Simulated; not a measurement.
Run report: CH₂ClNSe, geometry relaxation

- system: CH₂ClNSe
- method: UKS r2SCAN/def2-SVP

It belongs to a series of runs on one base structure; here: end point A relaxed. Figures and captions count atoms from 1; the log counts them from 0 in places.

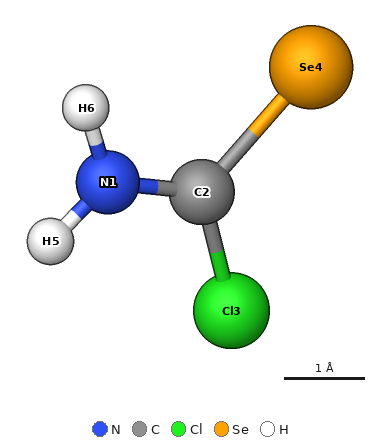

The input geometry (ball-and-stick view, seen at a tilt; atoms are numbered from 1 in the order of the input). Bond lengths as drawn: C–Cl 1.73 Å, C–N 1.36 Å, C–Se 2.09 Å and H–N 1.04 to 1.10 Å.

**Input**
```yaml
crystal:
  periodic: [false, false, false]
  atoms:
    - { symbol: "N", position_ang: [-0.5503, 0.5284, 0.2096] }
    - { symbol: C, position_ang: [0.3971, -0.4112, -0.0544] }
    - { symbol: Cl, position_ang: [1.1671, -1.2213, 1.2624] }
    - { symbol: Se, position_ang: [0.9611, -0.8392, -2.0194] }
    - { symbol: H, position_ang: [-0.8648, 0.8116, 1.1587] }
    - { symbol: H, position_ang: [-1.068, 1.0677, -0.6032] }
magnetization:
  spin_polarized: true
basis:
  gaussian: { orbitals: def2-SVP }
hamiltonian:
  xc: r2scan
relax:
  f_tol: 0.02
  max_steps: 50
```

Machine: 2 threads of Arm Neoverse V2, 24 GiB of memory available, shared host.

Launched with:
```bash
dft run input.yaml --threads 2 --pin off --max-ram 3072MiB --backend cpu --events-out ev --progress --plain --runs-dir out
```

**The program's output**
```
The last accepted step is kept in [file] (removed where the run ends without a failure and the disk answers)
Engine: dft, aarch64-unknown-linux-gnu
Functional definition: r2SCAN
  parameter k0 = 0.174
  parameter k1 = 0.065
  parameter a1 = 4.9479
  exchange = r2scan_x(k0 = k0, k1 = k1, a1 = a1)
  correlation = r2scan_c
987 factors; their error is unknown
mean field evaluation 1: about -80410.9542 eV, gradient 2.9e1 eV
mean field evaluation 2: about -80400.0454 eV, gradient 5.4e1 eV
mean field evaluation 4: about -80413.9268 eV, gradient 1.1e1 eV
mean field evaluation 8: about -80414.6276 eV, gradient 1.5e-1 eV
mean field evaluation 16: about -80414.4937 eV, gradient 7.6e-5 eV
mean field -80414.49365557 eV, -2955.1781349407 hartree, gradient 3.8e-5 eV, S^2 0.000000; 1 other end points of the search recorded, 0 dependent functions left out
the calculation of the forces begins
reference -80414.49366338 eV, -2955.1781352278 hartree; 33, 33 occupied and 55, 55 virtual orbitals, 987 factors
relax step   1: F+E_penalty+E_count = -80414.49365557 eV  Δ(F+E_penalty+E_count) = +0.000e0 eV  max|allowed force component| = 3.871e0 eV/Å  Δτ_max = 0.0000 Å  (48 SCF iters, accepted)
these checks for a lower state are left out or cut short: starts, cluster_reference, orbital_swaps, neighbouring_geometries, increment
987 factors; their error is unknown
mean field evaluation 32: about -80415.5079 eV, gradient 2.6e-5 eV
mean field -80415.50792853 eV, -2955.2154087846 hartree, gradient 2.6e-5 eV, S^2 0.000000; 0 other end points of the search recorded, 0 dependent functions left out
the calculation of the forces begins
reference -80415.50793612 eV, -2955.2154090633 hartree; 33, 33 occupied and 55, 55 virtual orbitals, 987 factors
relax step   2: F+E_penalty+E_count = -80415.50792853 eV  Δ(F+E_penalty+E_count) = -1.014e0 eV  max|allowed force component| = 1.773e0 eV/Å  Δτ_max = 0.1987 Å  (40 SCF iters, accepted)
these checks for a lower state are left out or cut short: starts, cluster_reference, orbital_swaps, neighbouring_geometries, increment
987 factors; their error is unknown
mean field -80415.53882036 eV, -2955.2165440383 hartree, gradient 1.2e-5 eV, S^2 0.000000; 0 other end points of the search recorded, 0 dependent functions left out
the calculation of the forces begins
reference -80415.53882790 eV, -2955.2165443152 hartree; 33, 33 occupied and 55, 55 virtual orbitals, 987 factors
relax step   3: F+E_penalty+E_count = -80415.53882036 eV  Δ(F+E_penalty+E_count) = -3.089e-2 eV  max|allowed force component| = 8.019e-1 eV/Å  Δτ_max = 0.0874 Å  (35 SCF iters, accepted)
these checks for a lower state are left out or cut short: starts, cluster_reference, orbital_swaps, neighbouring_geometries, increment
987 factors; their error is unknown
mean field -80415.56163127 eV, -2955.2173823239 hartree, gradient 2.5e-5 eV, S^2 0.000000; 0 other end points of the search recorded, 0 dependent functions left out
the calculation of the forces begins
reference -80415.56163880 eV, -2955.2173826007 hartree; 33, 33 occupied and 55, 55 virtual orbitals, 987 factors
relax step   4: F+E_penalty+E_count = -80415.56163127 eV  Δ(F+E_penalty+E_count) = -2.281e-2 eV  max|allowed force component| = 4.337e-1 eV/Å  Δτ_max = 0.0184 Å  (35 SCF iters, accepted)
these checks for a lower state are left out or cut short: starts, cluster_reference, orbital_swaps, neighbouring_geometries, increment
987 factors; their error is unknown
mean field -80415.58677359 eV, -2955.2183062871 hartree, gradient 2.0e-5 eV, S^2 0.000000; 0 other end points of the search recorded, 0 dependent functions left out
the calculation of the forces begins
reference -80415.58678113 eV, -2955.2183065640 hartree; 33, 33 occupied and 55, 55 virtual orbitals, 987 factors
relax step   5: F+E_penalty+E_count = -80415.58677359 eV  Δ(F+E_penalty+E_count) = -2.514e-2 eV  max|allowed force component| = 2.102e-1 eV/Å  Δτ_max = 0.0582 Å  (34 SCF iters, accepted)
these checks for a lower state are left out or cut short: starts, cluster_reference, orbital_swaps, neighbouring_geometries, increment
987 factors; their error is unknown
mean field -80415.58982376 eV, -2955.2184183788 hartree, gradient 1.0e-5 eV, S^2 0.000000; 0 other end points of the search recorded, 0 dependent functions left out
the calculation of the forces begins
reference -80415.58983132 eV, -2955.2184186566 hartree; 33, 33 occupied and 55, 55 virtual orbitals, 987 factors
relax step   6: F+E_penalty+E_count = -80415.58982376 eV  Δ(F+E_penalty+E_count) = -3.050e-3 eV  max|allowed force component| = 4.834e-2 eV/Å  Δτ_max = 0.0235 Å  (36 SCF iters, accepted)
these checks for a lower state are left out or cut short: starts, cluster_reference, orbital_swaps, neighbouring_geometries, increment
987 factors; their error is unknown
mean field evaluation 64: about -80415.5899 eV, gradient 1.6e-1 eV
mean field -80415.58995706 eV, -2955.2184232775 hartree, gradient 1.1e-5 eV, S^2 0.000000; 0 other end points of the search recorded, 0 dependent functions left out
the calculation of the forces begins
reference -80415.58996462 eV, -2955.2184235551 hartree; 33, 33 occupied and 55, 55 virtual orbitals, 987 factors
relax step   7: F+E_penalty+E_count = -80415.58995706 eV  Δ(F+E_penalty+E_count) = -1.333e-4 eV  max|allowed force component| = 3.716e-3 eV/Å  Δτ_max = 0.0043 Å  (37 SCF iters, accepted)
```

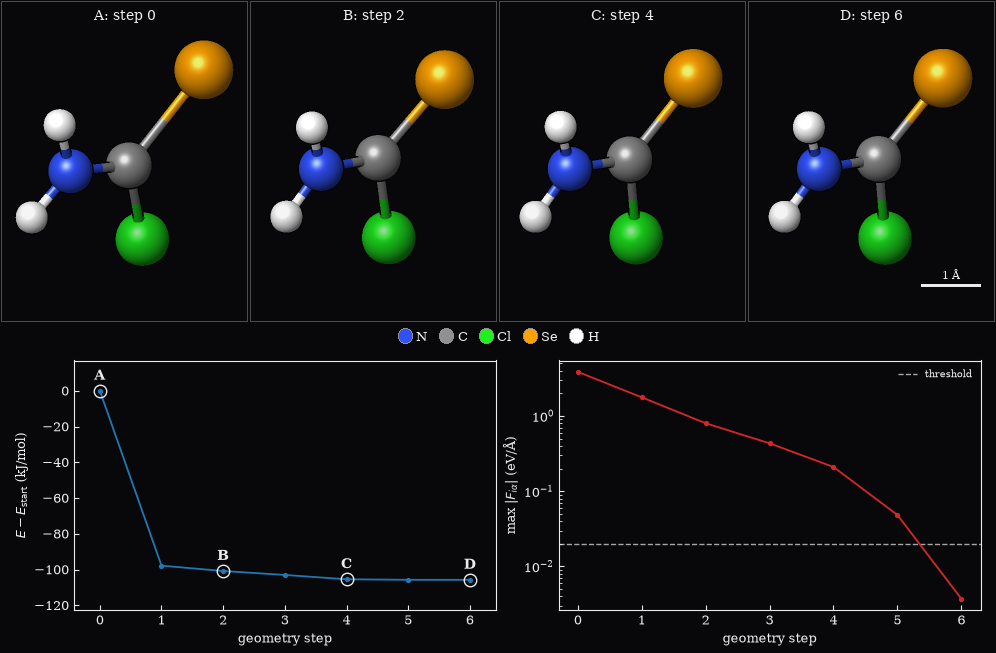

Frames of the relaxation (ball-and-stick view, seen at a tilt) above the curves, on which the letters mark them (the first geometry is step 0 here and step 1 in the log).

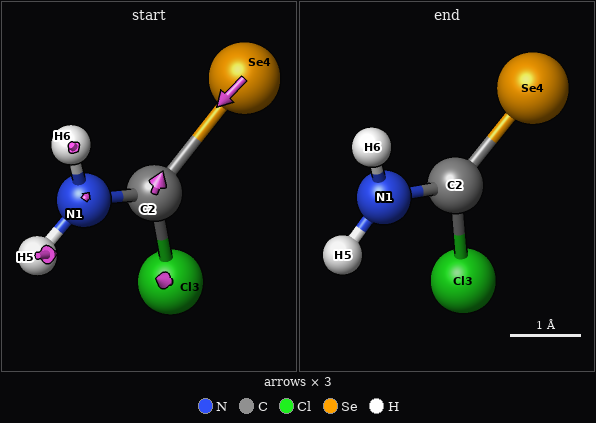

Before (left) and after (right) the relaxation, at one scale (ball-and-stick view, seen at a tilt). The pink arrows give the displacements, magnified 3 times. The atom that moves furthest after the best rigid fit is Se4 (0.20 Å). Largest moves by element: Se 0.20 Å, H 0.15 Å, C 0.13 Å, Cl 0.12 Å, N 0.05 Å. Among the contacts that change: C2–Se4 2.089 → 1.778 Å, N1–H6 1.104 → 1.014 Å, C2–Cl3 1.727 → 1.767 Å, N1–H5 1.039 → 1.015 Å. Among the angles that change: N1–C2–Cl3 119.1° → 110.5°, H5–N1–H6 113.4° → 120.2°, N1–C2–Se4 120.8° → 126.1°. Over 6 geometry steps the energy falls by 105.8 kJ/mol. Largest force component: 3.9 eV/Å at the start, 0.0037 eV/Å at the end. (Atoms are counted from 1 in the order of the input.)

```
987 factors; their error is unknown
mean field -80415.58995706 eV, -2955.2184232775 hartree, gradient 1.2e-5 eV, S^2 0.000000; 1 other end points of the search recorded, 0 dependent functions left out
the calculation of the forces begins
reference -80415.58996462 eV, -2955.2184235551 hartree; 33, 33 occupied and 55, 55 virtual orbitals, 987 factors
Total energy: -80415.58996462 eV, -2955.2184235551 hartree
Atom 0 at    -0.539360     0.520058     0.162595 Å, force     0.003717    -0.003628    -0.002027 eV/Å
Atom 1 at     0.391446    -0.381432    -0.183074 Å, force    -0.000810     0.000870     0.000385 eV/Å
Atom 2 at     1.085885    -1.136861     1.255166 Å, force    -0.000624     0.000752     0.002058 eV/Å
Atom 3 at     0.889098    -0.791492    -1.840476 Å, force    -0.001674     0.001430    -0.000698 eV/Å
Atom 4 at    -0.768242     0.698975     1.134797 Å, force    -0.000149    -0.000400     0.002305 eV/Å
Atom 5 at    -1.016627     1.026753    -0.575308 Å, force    -0.000459     0.000976    -0.002023 eV/Å
Dipole moment:    -0.532288     0.504148     0.432972 e Å
```

**Trajectory as extended XYZ (Å, eV, eV/Å), 7 frames, from step=1 to step=7**
```
6
Properties=species:S:1:pos:R:3:forces:R:3 step=1 energy=-80414.49366
N    -0.5503    0.5284    0.2096   -0.7600   0.7297  -1.1431
C     0.3971   -0.4112   -0.0544    0.2105   0.2023  -3.8330
Cl    1.1671   -1.2213    1.2624   -0.5344   0.5007  -0.1784
Se    0.9611   -0.8392   -2.0194   -1.1943   0.8760   3.8713
H    -0.8648    0.8116    1.1587    0.5303  -0.5289  -0.6033
H    -1.0680    1.0677   -0.6032    1.7479  -1.7798   1.8864
6
Properties=species:S:1:pos:R:3:forces:R:3 step=2 energy=-80415.50793
N    -0.5349    0.5100    0.1731   -0.8362   0.8863   0.1056
C     0.4100   -0.3873   -0.1275    0.0288  -0.1369  -1.7728
Cl    1.1222   -1.1809    1.2237    0.0358  -0.0054   0.5185
Se    0.8792   -0.7819   -1.8476   -0.1717   0.1969   0.8675
H    -0.8211    0.7572    1.1276    0.3293  -0.3165  -0.3023
H    -1.0132    1.0190   -0.5955    0.6140  -0.6244   0.5835
6
Properties=species:S:1:pos:R:3:forces:R:3 step=3 energy=-80415.53882
N    -0.5394    0.5061    0.1651   -0.3476  -0.0175   0.3235
C     0.3518   -0.4371   -0.1697    0.3207   0.8019  -0.0708
Cl    1.1067   -1.1310    1.2308    0.0350  -0.3625   0.4818
Se    0.8953   -0.7574   -1.8224   -0.0167  -0.3355  -0.4971
H    -0.7756    0.7393    1.1251    0.1026  -0.1756   0.0277
H    -0.9966    1.0161   -0.5752   -0.0940   0.0892  -0.2650
6
Properties=species:S:1:pos:R:3:forces:R:3 step=4 energy=-80415.56163
N    -0.5430    0.5093    0.1670   -0.2288  -0.0462   0.1758
C     0.3562   -0.4195   -0.1726    0.4312   0.4337  -0.1558
Cl    1.0983   -1.1275    1.2363    0.0380  -0.2924   0.3711
Se    0.8940   -0.7657   -1.8291   -0.0743  -0.2089  -0.2514
H    -0.7689    0.7248    1.1312    0.0123  -0.0622   0.0738
H    -0.9943    1.0146   -0.5789   -0.1784   0.1760  -0.2136
6
Properties=species:S:1:pos:R:3:forces:R:3 step=5 energy=-80415.58677
N    -0.5428    0.5157    0.1650    0.0765  -0.0318   0.1050
C     0.3953   -0.3767   -0.1776   -0.0676  -0.0639   0.0723
Cl    1.0856   -1.1423    1.2488    0.0520  -0.0165   0.1072
Se    0.8798   -0.7817   -1.8341    0.0956  -0.0456  -0.2102
H    -0.7697    0.7092    1.1340   -0.0114   0.0035   0.0340
H    -1.0060    1.0119   -0.5824   -0.1451   0.1543  -0.1084
6
Properties=species:S:1:pos:R:3:forces:R:3 step=6 energy=-80415.58982
N    -0.5409    0.5188    0.1619    0.0223  -0.0183   0.0381
C     0.3911   -0.3814   -0.1850   -0.0060   0.0031   0.0133
Cl    1.0850   -1.1359    1.2547    0.0022  -0.0020   0.0029
Se    0.8923   -0.7940   -1.8409   -0.0158   0.0153   0.0087
H    -0.7670    0.6994    1.1350    0.0106  -0.0119  -0.0147
H    -1.0183    1.0291   -0.5721   -0.0132   0.0137  -0.0483
6
Properties=species:S:1:pos:R:3:forces:R:3 step=7 energy=-80415.58996
N    -0.5394    0.5201    0.1626    0.0037  -0.0036  -0.0020
C     0.3914   -0.3814   -0.1831   -0.0008   0.0009   0.0004
Cl    1.0859   -1.1369    1.2552   -0.0006   0.0008   0.0021
Se    0.8891   -0.7915   -1.8405   -0.0017   0.0014  -0.0007
H    -0.7682    0.6990    1.1348   -0.0001  -0.0004   0.0023
H    -1.0166    1.0268   -0.5753   -0.0005   0.0010  -0.0020
```

**Summary**

| quantity | value |
| --- | --- |
| outcome | converged |
| total energy | −80415.5900 eV |
| mean-field energy | −80415.5900 eV |
| largest force (length of the vector) at the end | 0.006 eV/Å |
| wall time | 38 s (CPU time 74 s) |
| peak memory | 0.21 GiB |
